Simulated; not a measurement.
Run report: CH7BFGeN, nudged elastic band (part 1 of 2)

CH7BFGeN, computed with RKS PBE/def2-SVP.

The run did not end well. One setting was made poor on purpose. It belongs to a series of runs on one base structure; here: band between the two ends.

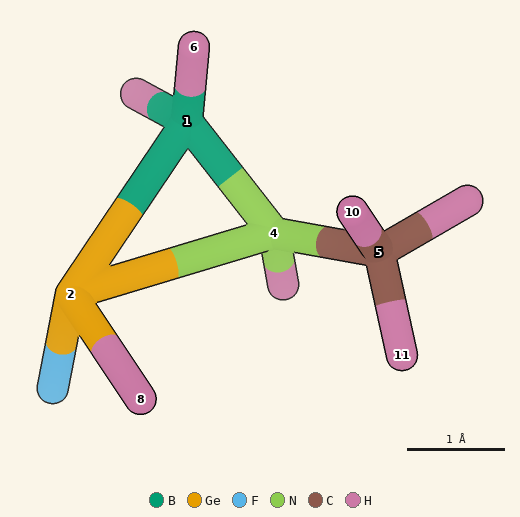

*The starting structure (stick view, seen at a tilt; atoms are numbered from 1 in the order of the input). Sticks mark near contacts.*

What the run reported

| quantity | value |
| --- | --- |
| outcome | not converged |
| barrier, forward (band not converged) | 4.326 eV |
| barrier, backward | 3.981 eV |
| hardware | 2 threads of Arm Neoverse V1, 24 GiB of memory available, shared host |
| wall time | 13 min (CPU time 26 min) |
| peak memory | 0.17 GiB |

Diagnosis

The run did not converge: “NEB band did not converge after 60 iterations: max|band force component| = 6.87e-2 eV/Å (threshold 5.0e-2); raise `neb.max_iterations` in a new run, which can start from the last band evaluated (`neb.initial_path`, with `crystal.atoms` and `neb.final_atoms` set to its first and last images), add images, or start from endpoints closer to local minima …” Its last values are not results. A deliberately poor setting: spring.

Input
```yaml
crystal:
  periodic: [false, false, false]
  atoms:
    - { symbol: B, position_ang: [0.176941, 1.119707, 0.879056] }
    - { symbol: Ge, position_ang: [0.214531, -1.015543, 1.611924] }
    - { symbol: F, position_ang: [-1.500118, -1.425484, 1.92859] }
    - { symbol: "N", position_ang: [-0.367184, 0.272783, -0.196026] }
    - { symbol: C, position_ang: [0.284522, 0.019122, -1.478709] }
    - { symbol: H, position_ang: [1.31968, 1.51331, 0.752853] }
    - { symbol: H, position_ang: [-0.611702, 1.626267, 1.650723] }
    - { symbol: H, position_ang: [0.540126, -2.155932, 0.541646] }
    - { symbol: H, position_ang: [-1.382, 0.114456, -0.202492] }
    - { symbol: H, position_ang: [1.381385, -0.012223, -1.337368] }
    - { symbol: H, position_ang: [-0.041729, -0.945566, -1.913726] }
    - { symbol: H, position_ang: [0.062548, 0.833803, -2.202471] }
basis:
  gaussian: { orbitals: def2-SVP }
hamiltonian:
  xc: pbe
neb:
  order_check: false
  images: 5
  f_tol: 0.05
  max_iterations: 60
  spring: 0.1
  final_atoms:
    - { symbol: B, position_ang: [0.31373916, 1.1938545, 0.64725923] }
    - { symbol: Ge, position_ang: [0.13576195, -0.82932812, 1.20493001] }
    - { symbol: F, position_ang: [-1.28604052, -1.58097309, 1.96388213] }
    - { symbol: "N", position_ang: [-0.49767958, -0.6466718, -0.79796494] }
    - { symbol: C, position_ang: [0.35703417, 0.60122122, -0.89199511] }
    - { symbol: H, position_ang: [-0.78786368, 1.66363238, 0.93587161] }
    - { symbol: H, position_ang: [1.27454826, 1.81070345, 1.08150271] }
    - { symbol: H, position_ang: [1.09407553, -2.07998582, 1.0750413] }
    - { symbol: H, position_ang: [-1.49697466, -0.39541683, -0.75381157] }
    - { symbol: H, position_ang: [-0.38246255, -1.34427521, -1.54894751] }
    - { symbol: H, position_ang: [-0.01653764, 1.28718463, -1.68235269] }
    - { symbol: H, position_ang: [1.36939955, 0.26475469, -1.19941516] }
  initial_path:
    images:
      - { positions_ang: [[0.176941, 1.119707, 0.879056], [0.214531, -1.015543, 1.611924], [-1.500118, -1.425484, 1.92859], [-0.367184, 0.272783, -0.196026], [0.284522, 0.019122, -1.478709], [1.31968, 1.51331, 0.752853], [-0.611702, 1.626267, 1.650723], [0.540126, -2.155932, 0.541646], [-1.382, 0.114456, -0.202492], [1.381385, -0.012223, -1.337368], [-0.041729, -0.945566, -1.913726], [0.062548, 0.833803, -2.202471]] }
      - { positions_ang: [[0.2241035, 1.16301508, 1.10464397], [0.11887636, -0.88013755, 1.38794877], [-1.42496065, -1.40035343, 1.9524179], [-0.46583955, -0.01962928, -0.40062925], [0.30100976, -0.07139242, -1.56837718], [1.22359921, 1.67113451, 0.81850579], [-0.49973374, 1.65979279, 1.92937368], [0.79130944, -1.90077053, 0.69220997], [-1.41291462, 0.1215392, -0.40703006], [0.98794593, -0.50202497, -1.32002709], [-0.05240566, -0.7132342, -2.19157896], [0.28601003, 0.81676081, -1.96345754]] }
      - { positions_ang: [[0.27126601, 1.20632315, 1.33023194], [0.02322172, -0.7447321, 1.16397355], [-1.3498033, -1.37522287, 1.97624579], [-0.5644951, -0.31204156, -0.60523251], [0.31749751, -0.16190683, -1.65804535], [1.12751841, 1.82895901, 0.88415858], [-0.38776549, 1.69331858, 2.20802436], [1.04249287, -1.64560906, 0.84277394], [-1.44382924, 0.1286224, -0.61156812], [0.59450686, -0.99182694, -1.30268619], [-0.06308231, -0.4809024, -2.46943192], [0.50947205, 0.79971862, -1.72444408]] }
      - { positions_ang: [[0.31842851, 1.24963123, 1.55581992], [-0.07243291, -0.60932664, 0.93999832], [-1.27464595, -1.3500923, 2.00007369], [-0.66315065, -0.60445384, -0.80983576], [0.33398527, -0.25242125, -1.74771353], [1.03143762, 1.98678352, 0.94981137], [-0.27579723, 1.72684437, 2.48667503], [1.29367631, -1.39044759, 0.99333791], [-1.47474386, 0.1357056, -0.81610617], [0.20106778, -1.48162891, -1.28534528], [-0.07375897, -0.24857061, -2.74728487], [0.73293408, 0.78267644, -1.48543062]] }
      - { positions_ang: [[0.31686539, 1.23103898, 1.25296636], [-0.00303462, -0.68266047, 1.02830888], [-1.27844414, -1.42705256, 1.98800984], [-0.60799363, -0.6185265, -0.80587882], [0.34166824, 0.03212624, -1.46247406], [0.42500385, 1.87906647, 0.94516478], [0.2409846, 1.75479739, 2.01828426], [1.22714272, -1.62029367, 1.02057238], [-1.48215412, -0.04133521, -0.79534131], [0.00655767, -1.43584435, -1.37321269], [-0.05468519, 0.26334781, -2.39230748], [0.94508924, 0.61003585, -1.39009214]] }
      - { positions_ang: [[0.31530228, 1.21244674, 0.95011279], [0.06636367, -0.7559943, 1.11661944], [-1.28224233, -1.50401282, 1.97594599], [-0.55283661, -0.63259915, -0.80192188], [0.3493512, 0.31667373, -1.17723458], [-0.18142992, 1.77134942, 0.9405182], [0.75776643, 1.78275042, 1.54989348], [1.16060912, -1.85013974, 1.04780684], [-1.48956439, -0.21837602, -0.77457644], [-0.18795244, -1.39005978, -1.4610801], [-0.03561141, 0.77526622, -2.03733008], [1.1572444, 0.43739527, -1.29475365]] }
      - { positions_ang: [[0.31373916, 1.1938545, 0.64725923], [0.13576195, -0.82932812, 1.20493001], [-1.28604052, -1.58097309, 1.96388213], [-0.49767958, -0.6466718, -0.79796494], [0.35703417, 0.60122122, -0.89199511], [-0.78786368, 1.66363238, 0.93587161], [1.27454826, 1.81070345, 1.08150271], [1.09407553, -2.07998582, 1.0750413], [-1.49697466, -0.39541683, -0.75381157], [-0.38246255, -1.34427521, -1.54894751], [-0.01653764, 1.28718463, -1.68235269], [1.36939955, 0.26475469, -1.19941516]] }
```

Run as:
```bash
dft run input.yaml --threads 2 --pin off --max-ram 3072MiB --backend cpu --events-out ev --progress --plain --runs-dir out
```

What the program printed
```
Engine: dft, aarch64-unknown-linux-gnu
Functional definition: PBE
  parameter kappa = 0.804
  parameter beta = 0.06672455060314922
  exchange = pbe_x(kappa = kappa, mu = beta*pi^2/3)
  correlation = pbe_c(beta = beta)
1389 factors; their error is unknown
mean field evaluation 1: about -62513.9418 eV, gradient 7.2e1 eV
mean field evaluation 2: about -62460.7775 eV, gradient 1.6e2 eV
mean field evaluation 4: about -62525.5769 eV, gradient 1.7e1 eV
mean field evaluation 8: about -62526.2298 eV, gradient 2.9e-1 eV
mean field evaluation 16: about -62526.1514 eV, gradient 8.7e-4 eV
mean field -62526.15137587 eV, -2297.7936813156 hartree, gradient 1.9e-5 eV, S^2 0.000000; 0 other end points of the search recorded, 0 dependent functions left out
the calculation of the forces begins
reference -62526.15141363 eV, -2297.7936827032 hartree; 33, 33 occupied and 90, 90 virtual orbitals, 1389 factors
1389 factors; their error is unknown
mean field evaluation 32: about -62525.8064 eV, gradient 5.5e-2 eV
mean field -62525.80640639 eV, -2297.7810039212 hartree, gradient 3.2e-5 eV, S^2 0.000000; 0 other end points of the search recorded, 0 dependent functions left out
[... from here on the field's lines of each further geometry are left out, up to the last ...]
NEB iter   1: max|band force component| = 4.389e1 eV/Å  barrier→ = 18.1973 eV  barrier← = 17.8524 eV  Δτ_max = 0.1997 Å  (263 SCF iters)
NEB iter   2: max|band force component| = 5.431e0 eV/Å  barrier→ = 7.2205 eV  barrier← = 6.8756 eV  Δτ_max = 0.2000 Å  (213 SCF iters)
NEB iter   3: max|band force component| = 3.293e0 eV/Å  barrier→ = 5.6424 eV  barrier← = 5.2974 eV  Δτ_max = 0.1986 Å  (173 SCF iters)
NEB iter   4: max|band force component| = 2.539e0 eV/Å  barrier→ = 4.7554 eV  barrier← = 4.4105 eV  Δτ_max = 0.2000 Å  (161 SCF iters)
NEB iter   5: max|band force component| = 9.558e-1 eV/Å  barrier→ = 4.5803 eV  barrier← = 4.2353 eV  Δτ_max = 0.1985 Å  (156 SCF iters)
NEB iter   6: max|band force component| = 7.546e-1 eV/Å  barrier→ = 4.4932 eV  barrier← = 4.1482 eV  Δτ_max = 0.2000 Å  (155 SCF iters)
NEB iter   7: max|band force component| = 1.345e0 eV/Å  barrier→ = 4.3842 eV  barrier← = 4.0392 eV  Δτ_max = 0.1006 Å  (161 SCF iters)
NEB iter   8: max|band force component| = 1.827e0 eV/Å  barrier→ = 4.2258 eV  barrier← = 3.8808 eV  Δτ_max = 0.0500 Å  (156 SCF iters)
NEB iter   9: max|band force component| = 1.638e0 eV/Å  barrier→ = 4.0946 eV  barrier← = 3.7497 eV  Δτ_max = 0.0997 Å  (159 SCF iters)
NEB iter  10: max|band force component| = 1.140e0 eV/Å  barrier→ = 3.8529 eV  barrier← = 3.5080 eV  Δτ_max = 0.2000 Å  (158 SCF iters)
NEB iter  11: max|band force component| = 2.584e0 eV/Å  barrier→ = 3.6270 eV  barrier← = 3.2821 eV  Δτ_max = 0.0997 Å  (175 SCF iters)
NEB iter  12: max|band force component| = 1.341e0 eV/Å  barrier→ = 3.4802 eV  barrier← = 3.1353 eV  Δτ_max = 0.1003 Å  (155 SCF iters)
NEB iter  13: max|band force component| = 6.314e-1 eV/Å  barrier→ = 3.4041 eV  barrier← = 3.0592 eV  Δτ_max = 0.2000 Å  (157 SCF iters)
NEB iter  14: max|band force component| = 1.473e0 eV/Å  barrier→ = 3.3459 eV  barrier← = 3.0009 eV  Δτ_max = 0.0999 Å  (161 SCF iters)
NEB iter  15: max|band force component| = 4.948e-1 eV/Å  barrier→ = 3.3243 eV  barrier← = 2.9793 eV  CI = image 4  Δτ_max = 0.1996 Å  (154 SCF iters)
NEB iter  16: max|band force component| = 2.370e-1 eV/Å  barrier→ = 3.2982 eV  barrier← = 2.9532 eV  CI = image 4  Δτ_max = 0.1986 Å  (157 SCF iters)
NEB iter  17: max|band force component| = 3.960e-1 eV/Å  barrier→ = 3.2775 eV  barrier← = 2.9326 eV  CI = image 4  Δτ_max = 0.0998 Å  (157 SCF iters)
NEB iter  18: max|band force component| = 4.561e-1 eV/Å  barrier→ = 3.2638 eV  barrier← = 2.9188 eV  CI = image 4  Δτ_max = 0.0499 Å  (157 SCF iters)
NEB iter  19: max|band force component| = 8.234e-1 eV/Å  barrier→ = 3.2735 eV  barrier← = 2.9286 eV  CI = image 4  Δτ_max = 0.0250 Å  (159 SCF iters)
NEB iter  20: max|band force component| = 1.050e0 eV/Å  barrier→ = 3.2836 eV  barrier← = 2.9386 eV  CI = image 4  Δτ_max = 0.0497 Å  (154 SCF iters)
NEB iter  21: max|band force component| = 1.318e0 eV/Å  barrier→ = 3.3124 eV  barrier← = 2.9674 eV  CI = image 4  Δτ_max = 0.1001 Å  (161 SCF iters)
NEB iter  22: max|band force component| = 1.625e0 eV/Å  barrier→ = 3.3838 eV  barrier← = 3.0389 eV  CI = image 4  Δτ_max = 0.2000 Å  (153 SCF iters)
NEB iter  23: max|band force component| = 1.867e0 eV/Å  barrier→ = 3.6059 eV  barrier← = 3.2610 eV  CI = image 4  Δτ_max = 0.1996 Å  (164 SCF iters)
NEB iter  24: max|band force component| = 2.133e0 eV/Å  barrier→ = 3.7237 eV  barrier← = 3.3787 eV  CI = image 4  Δτ_max = 0.2000 Å  (159 SCF iters)
NEB iter  25: max|band force component| = 2.210e0 eV/Å  barrier→ = 3.8448 eV  barrier← = 3.4998 eV  CI = image 4  Δτ_max = 0.2000 Å  (158 SCF iters)
NEB iter  26: max|band force component| = 3.161e0 eV/Å  barrier→ = 4.0222 eV  barrier← = 3.6772 eV  CI = image 4  Δτ_max = 0.2000 Å  (152 SCF iters)
NEB iter  27: max|band force component| = 3.043e0 eV/Å  barrier→ = 4.2041 eV  barrier← = 3.8591 eV  CI = image 4  Δτ_max = 0.1976 Å  (151 SCF iters)
NEB iter  28: max|band force component| = 3.012e0 eV/Å  barrier→ = 4.5391 eV  barrier← = 4.1941 eV  CI = image 4  Δτ_max = 0.1999 Å  (150 SCF iters)
NEB iter  29: max|band force component| = 1.668e0 eV/Å  barrier→ = 4.6602 eV  barrier← = 4.3153 eV  CI = image 4  Δτ_max = 0.1981 Å  (166 SCF iters)
NEB iter  30: max|band force component| = 7.740e-1 eV/Å  barrier→ = 4.4470 eV  barrier← = 4.1020 eV  CI = image 4  Δτ_max = 0.1112 Å  (163 SCF iters)
NEB iter  31: max|band force component| = 3.180e-1 eV/Å  barrier→ = 4.3864 eV  barrier← = 4.0414 eV  CI = image 4  Δτ_max = 0.1313 Å  (160 SCF iters)
NEB iter  32: max|band force component| = 4.068e-1 eV/Å  barrier→ = 4.3586 eV  barrier← = 4.0136 eV  CI = image 4  Δτ_max = 0.0657 Å  (147 SCF iters)
NEB iter  33: max|band force component| = 3.460e-1 eV/Å  barrier→ = 4.3466 eV  barrier← = 4.0016 eV  CI = image 4  Δτ_max = 0.0654 Å  (159 SCF iters)
NEB iter  34: max|band force component| = 3.901e-1 eV/Å  barrier→ = 4.3378 eV  barrier← = 3.9928 eV  CI = image 4  Δτ_max = 0.0326 Å  (157 SCF iters)
NEB iter  35: max|band force component| = 1.733e-1 eV/Å  barrier→ = 4.3342 eV  barrier← = 3.9892 eV  CI = image 4  Δτ_max = 0.0654 Å  (161 SCF iters)
NEB iter  36: max|band force component| = 2.376e-1 eV/Å  barrier→ = 4.3292 eV  barrier← = 3.9842 eV  CI = image 4  Δτ_max = 0.0326 Å  (159 SCF iters)
NEB iter  37: max|band force component| = 2.418e-1 eV/Å  barrier→ = 4.3277 eV  barrier← = 3.9827 eV  CI = image 4  Δτ_max = 0.0326 Å  (159 SCF iters)
NEB iter  38: max|band force component| = 2.554e-1 eV/Å  barrier→ = 4.3267 eV  barrier← = 3.9818 eV  CI = image 4  Δτ_max = 0.0326 Å  (151 SCF iters)
NEB iter  39: max|band force component| = 2.523e-1 eV/Å  barrier→ = 4.3261 eV  barrier← = 3.9812 eV  CI = image 4  Δτ_max = 0.0641 Å  (161 SCF iters)
NEB iter  40: max|band force component| = 2.743e-1 eV/Å  barrier→ = 4.3261 eV  barrier← = 3.9812 eV  CI = image 4  Δτ_max = 0.1231 Å  (154 SCF iters)
NEB iter  41: max|band force component| = 4.572e-1 eV/Å  barrier→ = 4.3261 eV  barrier← = 3.9811 eV  CI = image 4  Δτ_max = 0.0620 Å  (144 SCF iters)
NEB iter  42: max|band force component| = 4.142e-1 eV/Å  barrier→ = 4.3260 eV  barrier← = 3.9811 eV  CI = image 4  Δτ_max = 0.0593 Å  (147 SCF iters)
NEB iter  43: max|band force component| = 4.066e-1 eV/Å  barrier→ = 4.3260 eV  barrier← = 3.9810 eV  CI = image 4  Δτ_max = 0.0627 Å  (132 SCF iters)
NEB iter  44: max|band force component| = 2.767e-1 eV/Å  barrier→ = 4.3259 eV  barrier← = 3.9810 eV  CI = image 4  Δτ_max = 0.1247 Å  (145 SCF iters)
NEB iter  45: max|band force component| = 2.066e-1 eV/Å  barrier→ = 4.3259 eV  barrier← = 3.9809 eV  CI = image 4  Δτ_max = 0.1245 Å  (133 SCF iters)
NEB iter  46: max|band force component| = 2.406e-1 eV/Å  barrier→ = 4.3259 eV  barrier← = 3.9809 eV  CI = image 4  Δτ_max = 0.0626 Å  (127 SCF iters)
NEB iter  47: max|band force component| = 2.454e-1 eV/Å  barrier→ = 4.3259 eV  barrier← = 3.9809 eV  CI = image 4  Δτ_max = 0.0310 Å  (125 SCF iters)
NEB iter  48: max|band force component| = 2.227e-1 eV/Å  barrier→ = 4.3259 eV  barrier← = 3.9809 eV  CI = image 4  Δτ_max = 0.0314 Å  (121 SCF iters)
NEB iter  49: max|band force component| = 1.995e-1 eV/Å  barrier→ = 4.3258 eV  barrier← = 3.9809 eV  CI = image 4  Δτ_max = 0.0142 Å  (118 SCF iters)
NEB iter  50: max|band force component| = 1.496e-1 eV/Å  barrier→ = 4.3258 eV  barrier← = 3.9809 eV  CI = image 4  Δτ_max = 0.0311 Å  (127 SCF iters)
NEB iter  51: max|band force component| = 9.388e-2 eV/Å  barrier→ = 4.3258 eV  barrier← = 3.9809 eV  CI = image 4  Δτ_max = 0.0312 Å  (122 SCF iters)
NEB iter  52: max|band force component| = 7.987e-2 eV/Å  barrier→ = 4.3258 eV  barrier← = 3.9809 eV  CI = image 4  Δτ_max = 0.0313 Å  (117 SCF iters)
NEB iter  53: max|band force component| = 7.901e-2 eV/Å  barrier→ = 4.3258 eV  barrier← = 3.9809 eV  CI = image 4  Δτ_max = 0.0626 Å  (116 SCF iters)
NEB iter  54: max|band force component| = 8.207e-2 eV/Å  barrier→ = 4.3258 eV  barrier← = 3.9809 eV  CI = image 4  Δτ_max = 0.0625 Å  (114 SCF iters)
NEB iter  55: max|band force component| = 7.161e-2 eV/Å  barrier→ = 4.3258 eV  barrier← = 3.9809 eV  CI = image 4  Δτ_max = 0.0627 Å  (109 SCF iters)
NEB iter  56: max|band force component| = 2.999e-1 eV/Å  barrier→ = 4.3258 eV  barrier← = 3.9809 eV  CI = image 4  Δτ_max = 0.0313 Å  (111 SCF iters)
NEB iter  57: max|band force component| = 9.671e-2 eV/Å  barrier→ = 4.3258 eV  barrier← = 3.9809 eV  CI = image 4  Δτ_max = 0.0627 Å  (106 SCF iters)
NEB iter  58: max|band force component| = 7.350e-2 eV/Å  barrier→ = 4.3258 eV  barrier← = 3.9809 eV  CI = image 4  Δτ_max = 0.0627 Å  (104 SCF iters)
NEB iter  59: max|band force component| = 7.922e-2 eV/Å  barrier→ = 4.3258 eV  barrier← = 3.9809 eV  CI = image 4  Δτ_max = 0.0627 Å  (102 SCF iters)
the calculation of the forces begins
reference -62521.82557185 eV, -2297.6347109501 hartree; 33, 33 occupied and 90, 90 virtual orbitals, 1389 factors
these checks for a lower state are left out or cut short: starts, cluster_reference, orbital_swaps, neighbouring_geometries, increment
1389 factors; their error is unknown
mean field -62524.32465992 eV, -2297.7265507428 hartree, gradient 1.2e-5 eV, S^2 0.000000; 0 other end points of the search recorded, 0 dependent functions left out
the calculation of the forces begins
reference -62524.32470056 eV, -2297.7265522362 hartree; 33, 33 occupied and 90, 90 virtual orbitals, 1389 factors
NEB iter  60: max|band force component| = 6.866e-2 eV/Å  barrier→ = 4.3258 eV  barrier← = 3.9809 eV  CI = image 4  Δτ_max = 0.1248 Å  (102 SCF iters)
```
